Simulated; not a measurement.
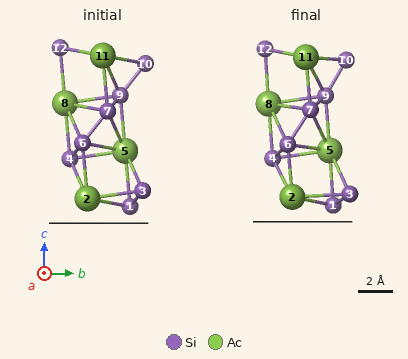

The structure of a slab of composition AcSi₂ (cut from the P6/mmm phase) before (left) and after (right) a relaxation, at one scale.

The picture is a ball-and-stick view of the 2 × 1 repeat of the cell, outlined in the plane, without the vacuum, seen along the a axis.

The slab is the (1 0 1) face of AcSi2.

Theory: DFT PBE, scalar-relativistic, plane waves, PAW.

Input
```yaml
crystal:
  lattice:
    - [4.2185570056, 0.0, 0.0]
    - [-2.1092785028, 5.8828650706, 0.0]
    - [0.0, 0.0, 24.5449922819]
  atoms:
    - { symbol: Si, position: [0.4106941589, 0.8213883179, 0.3055613102] }
    - { symbol: Ac, position: [0.6928329907, 0.3856659814, 0.3250051792] }
    - { symbol: Si, position: [0.9749718225, 0.949943645, 0.3444490481] }
    - { symbol: Si, position: [0.1035271496, 0.2070542993, 0.4222245241] }
    - { symbol: Ac, position: [0.3856659814, 0.7713319629, 0.4416683931] }
    - { symbol: Si, position: [0.6678048132, 0.3356096264, 0.461112262] }
    - { symbol: Si, position: [0.7963601404, 0.5927202807, 0.538887738] }
    - { symbol: Ac, position: [0.0784989721, 0.1569979443, 0.5583316069] }
    - { symbol: Si, position: [0.3606378039, 0.7212756079, 0.5777754759] }
    - { symbol: Si, position: [0.4891931311, 0.9783862622, 0.6555509519] }
    - { symbol: Ac, position: [0.7713319629, 0.5426639257, 0.6749948208] }
    - { symbol: Si, position: [0.0534707947, 0.1069415893, 0.6944386898] }
basis:
  ecutwfc: 600
  ecutrho_ratio: 5
kpoints:
  mp_grid: { grid: [9, 6, 1] }
hamiltonian:
  xc: pbe
scf:
  occupations: { method: gaussian, width: 0.1 }
output:
  forces: true
  eigenvalues: true
relax:
  adjacent_minimum: "off"
  f_tol: 0.02
  max_steps: 60
efield:
  axis: 3
  dipole_correction: true
  ramp_width: 0.04
```

Command:
```bash
dft run input.yaml --threads 2 --pin off --max-ram 5632MiB --backend cpu --events-out ev --progress --plain --runs-dir out
```

Describe what moved and what it gained.

Answer. After 6 accepted moves (7 points after the start) the energy has fallen by 0.169 eV per cell of the calculation. The largest force component goes from 0.56 to 0.013 eV/Å. 1 step only repeated the SCF at the same geometry. The largest moves relative to the structure's centre, 0.28 Å, are those of Si3 and Si10. Si10 goes at 43° to the normal (+c side). Largest moves by element: Si 0.28 Å, Ac 0.11 Å. The cell stays as it was. Near-neighbour distances that change, for instance: Ac8–Si10 3.354 → 3.585 Å, Ac2–Si6 3.354 → 3.164 Å, Ac2–Si3 3.354 → 3.218 Å, Ac11–Si12 3.354 → 3.465 Å. Bond angles that change, for instance: Ac2–Si1–Si3 136.6° → 145.7°, Si3–Si1–Ac5 68.7° → 75.8°, Si3–Si1–Ac5 68.7° → 75.4°. The run took 15 min on 2 threads of Arm Neoverse V2 (shared host), peak memory 2.9 GiB.
